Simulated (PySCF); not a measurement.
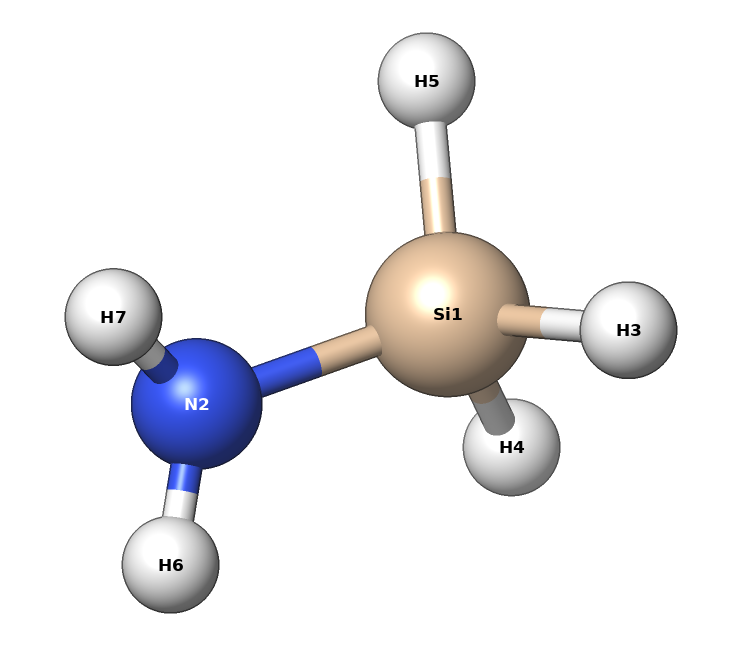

The atoms are numbered. The geometry was computed by an optimisation with PBE0-D4/def2-TZVP. No frequency run is at hand to confirm it as a minimum.

What are the angles N2–Si1–H3, N2–Si1–H4, H3–Si1–H4, H4–Si1–H5, Si1–N2–H6, H6–N2–H7?

```csv
angle,degrees
N2–Si1–H3,116.0
N2–Si1–H4,107.8
H3–Si1–H4,107.3
H4–Si1–H5,110.5
Si1–N2–H6,119.6
H6–N2–H7,110.7
```

Time and hardware: a run of the PBE0-D4/def2-TZVP relaxation behind this (7 atoms in its input) took 15 s on 4 threads of Arm Neoverse V2. The host was shared, so the time is rough.
